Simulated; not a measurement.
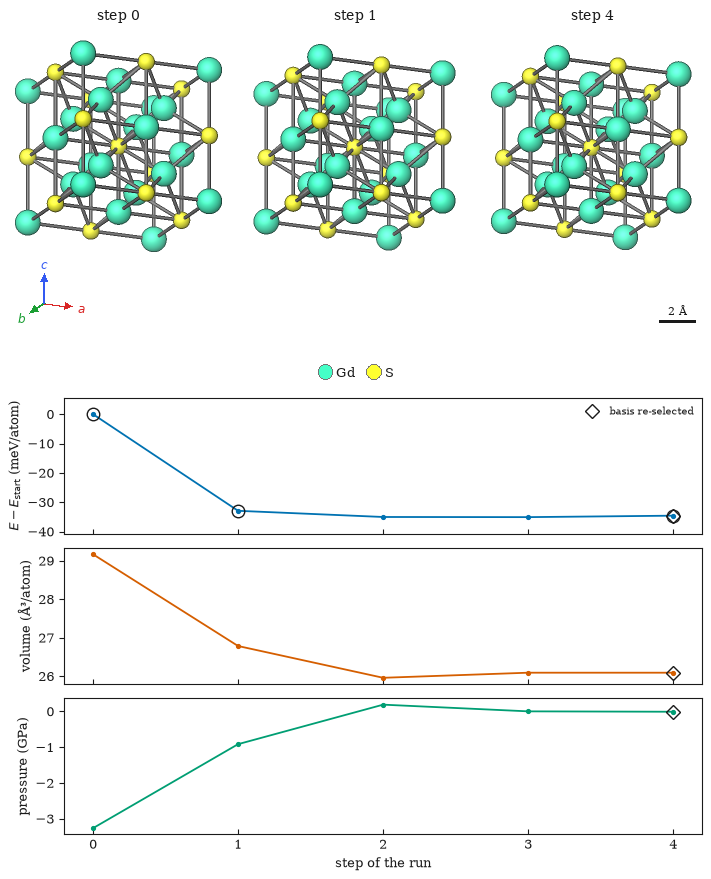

Frames of a relaxation of solid Gd3S (a generated structure, set up in Fm-3m), marked on the history of the run. Style: ball-and-stick. Shown: the conventional cell (4 times the calculation's cell), from a free direction. Lengths and directions refer to the drawn axes.

Method: DFT PBE, scalar-relativistic, plane waves, PAW. Set-up: plane-wave cutoff 420 eV; k-point mesh 10 × 10 × 10; occupations gaussian; smearing width 0.1 eV; collinear spin; cell and atoms relaxed; force threshold 0.01 eV/Å; at most 80 steps.

### Describe the path.

The atoms keep their places relative to the cell (all moves are under 0.005 Å). Cell: a = b = c 7.757 → 7.474 Å (−3.6 %). Volume −10.5 %. Among the contacts that change: Gd–S 3.878 → 3.737 Å, Gd–Gd 3.359 → 3.236 Å, Gd–S 3.359 → 3.236 Å. The space group stays Fm-3m (No. 225). The energy falls by 34.6 meV per atom in 3 accepted moves (4 points after the start). All forces vanish by symmetry, so only the cell relaxes. Pressure: −3.26 GPa at the start and −0.01 GPa at the end. At 1 point the geometry stayed and the basis and grid were re-selected for the new cell (energy shift of 0.5 meV per atom at most each time). Cost: 7.3 min on 1 thread of Arm Neoverse N1, with other jobs on the host, peak memory 0.71 GiB. Energy changes below include the shifts from bases selected anew. From step 0 to 1: volume −8.2 %, energy −32.9 meV per atom. From step 1 to 4: volume −2.6 %, energy −1.7 meV per atom.
